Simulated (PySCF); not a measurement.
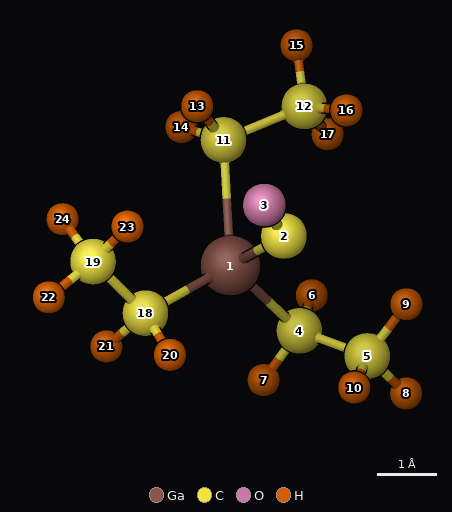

Starting structure of C$_{7}$H$_{15}$GaO. The picture is a ball-and-stick view, seen at a tilt.

The start comes from GFN2-xTB. Its atoms were then displaced at random by about 0.03 Å.

The calculation used PySCF 2.14.0, density-fitted response routines, PBE0-D3(BJ)/def2-SVP geometry optimisation, gas phase.

```xyz
24

Ga    0.1118   -0.2464   -0.3545
C    -0.1538   -0.1141    1.7237
O    -1.0503   -0.2140    2.4402
C     2.0968   -0.0939   -1.0070
C     2.9381   -0.1917    0.1786
H     2.1972    0.8282   -1.5732
H     2.2497   -0.9427   -1.6721
H     4.0362   -0.1448   -0.1243
H     2.7773    0.6913    0.9370
H     2.7641   -1.0941    0.8098
C    -1.1536    1.5312   -0.3897
C    -0.3348    2.7918    0.0344
H    -2.1174    1.4643    0.1658
H    -1.5252    1.6891   -1.4282
H    -0.9733    3.6558   -0.1030
H    -0.0501    2.7594    1.0823
H     0.5549    2.9407   -0.5948
C    -0.8821   -2.0256   -0.1926
C    -2.3462   -2.0445    0.1504
H    -0.3874   -2.6650    0.5108
H    -0.7789   -2.5127   -1.2241
H    -2.7265   -3.0933    0.1491
H    -2.4878   -1.5303    1.0561
H    -2.9165   -1.4394   -0.6146
```

Q: Predict the outcome.

A: Over 14 geometry steps the energy falls by 1.014 eV. O3 moves most after the best rigid fit: 1.17 Å. By element the largest moves are O 1.17 Å, H 0.50 Å, C 0.28 Å, Ga 0.16 Å. Among the contacts that change: Ga1–C2 2.099 → 2.296 Å, Ga1–C11 2.182 → 2.001 Å, Ga1–C4 2.095 → 1.999 Å, C5–H9 1.175 → 1.104 Å. Bond angles that change, for instance: Ga1–C2–O3 135.1° → 172.8°, C2–Ga1–C4 115.1° → 99.5°, C2–Ga1–C11 83.8° → 93.5°. Cost: 5.5 min on 2 threads of Intel(R) Xeon(R) Platinum 8259CL CPU @ 2.50GHz (shared host).

History of the run:

```tsv
step	E − E(0), eV
0	0.0000
1	-0.8138
2	-0.9298
3	-0.9618
4	-0.9781
5	-0.9928
6	-1.0001
7	-1.0044
8	-1.0091
9	-1.0105
10	-1.0118
11	-1.0126
12	-1.0134
13	-1.0139
14	-1.0141
```

The structure at the end:

```xyz
24

Ga   -0.0243   -0.1920   -0.4171
C     0.0629   -0.0912    1.8747
O    -0.0348   -0.0578    2.9955
C     1.9303   -0.0887   -0.8249
C     2.8780   -0.2110    0.3658
H     2.1206    0.8590   -1.3573
H     2.1474   -0.8900   -1.5528
H     3.9404   -0.1983    0.0666
H     2.7456    0.6169    1.0834
H     2.7201   -1.1491    0.9254
C    -1.1380    1.4629   -0.5706
C    -0.4545    2.7464   -0.1108
H    -2.0953    1.3174   -0.0407
H    -1.4117    1.5435   -1.6388
H    -1.0735    3.6444   -0.2792
H    -0.2181    2.7253    0.9673
H     0.5008    2.9114   -0.6356
C    -0.9436   -1.9681   -0.4555
C    -2.3463   -1.9975    0.1417
H    -0.2970   -2.7240    0.0232
H    -0.9804   -2.2591   -1.5214
H    -2.8270   -2.9871    0.0539
H    -2.3452   -1.7430    1.2159
H    -3.0140   -1.2708   -0.3487
```

After the run, drawn alike:

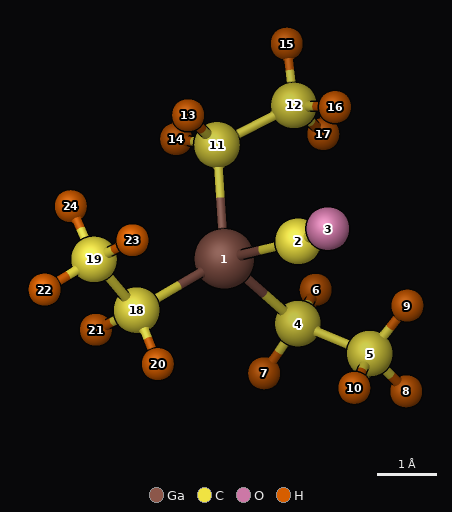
